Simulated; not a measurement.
# How the atoms of CaI₂ vibrate

A single layer of CaI₂ with a hexagonal cell, 3.5 Å from its lowest to its highest nuclei, a = 4.346 Å in the plane. The arrows show how the atoms move in three of the vibrations at the zone centre; half a period later all arrows turn round. Modes computed with LDA by linear response.

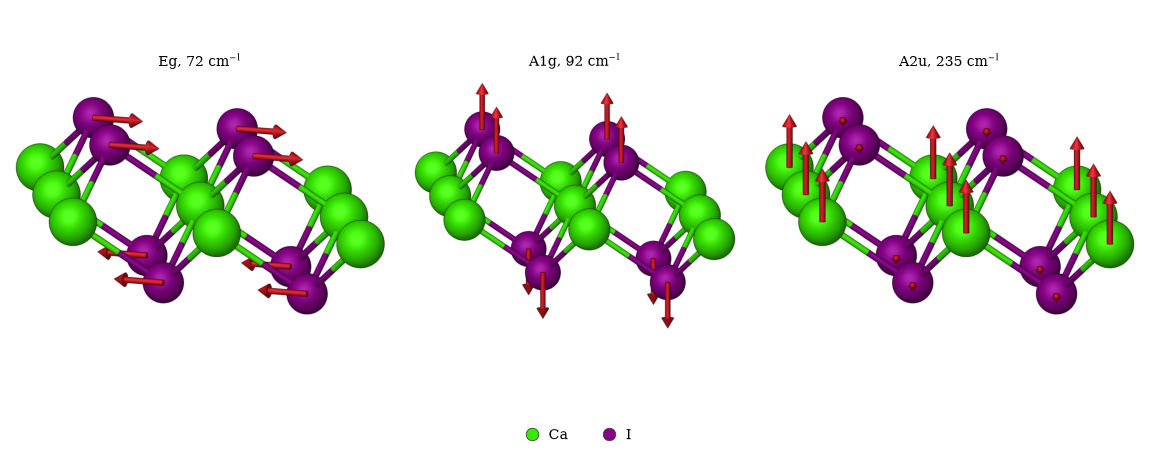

The Eg mode at 72 cm⁻¹ is twofold, so the motion can also point elsewhere; in it the Ca atom stays at rest and the I atoms move. It absorbs no infrared light. The A1g mode at 92 cm⁻¹: the Ca atom stays at rest and the I atoms move. It absorbs no infrared light. The A2u mode at 235 cm⁻¹: Ca has 86 % of the kinetic energy. It absorbs infrared light.

Measured cost: 2.2 min on 2 threads of Intel Xeon 6975P-C (Granite Rapids), shared host (DFPT phonons, LDA, CaI2, 3 atoms, k-mesh 6×6×1, cutoff 420 eV).
